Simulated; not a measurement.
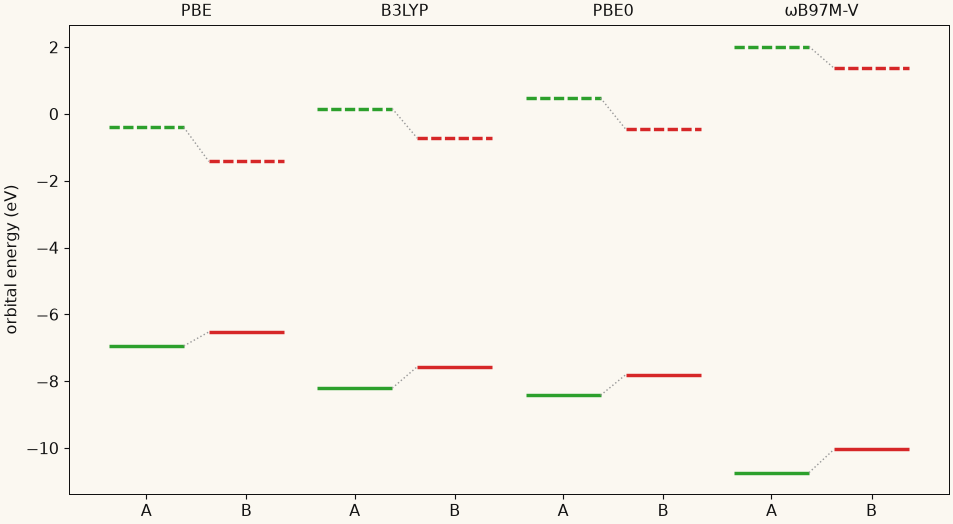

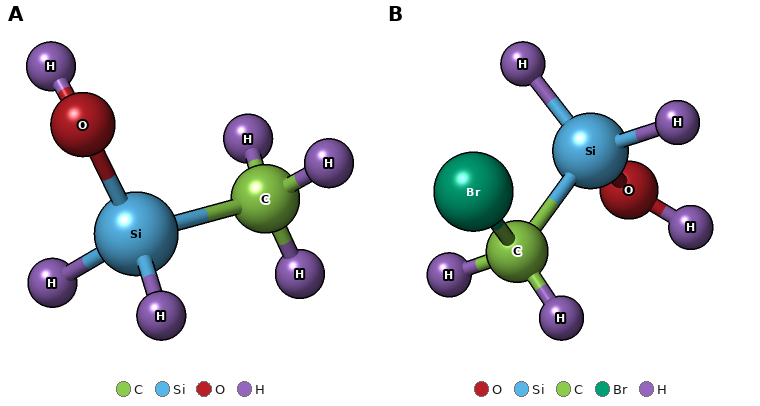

One change: A, CH₆OSi (SMILES C[SiH2]O), becomes B, CH₅BrOSi (SMILES O[SiH2]CBr). H on C is replaced by Br. HOMO (solid) and LUMO (dashed) computed in def2-TZVPP at PBE0-D4/def2-TZVP geometries, both minima by their frequencies, gas phase. Empty levels above zero depend strongly on the basis.

What does the change do to HOMO and LUMO?

Answer. PBE: the HOMO rises by 0.42 eV, the LUMO falls by 1.02 eV, and the separation goes from 6.55 to 5.10 eV. B3LYP: the HOMO rises by 0.64 eV, the LUMO falls by 0.89 eV, and the separation goes from 8.37 to 6.84 eV. PBE0: the HOMO rises by 0.61 eV, the LUMO falls by 0.93 eV, and the separation goes from 8.90 to 7.36 eV. ωB97M-V: the HOMO rises by 0.70 eV, the LUMO falls by 0.65 eV, and the separation goes from 12.75 to 11.41 eV.

Do the functionals agree on the effect?

Answer. They agree on the direction for both levels; the HOMO shift lies between 0.42 and 0.70 eV and the LUMO shift between −1.02 and −0.65 eV, while the separations themselves differ by up to 6.3 eV between functionals.

Note: one conformer of each flexible molecule.
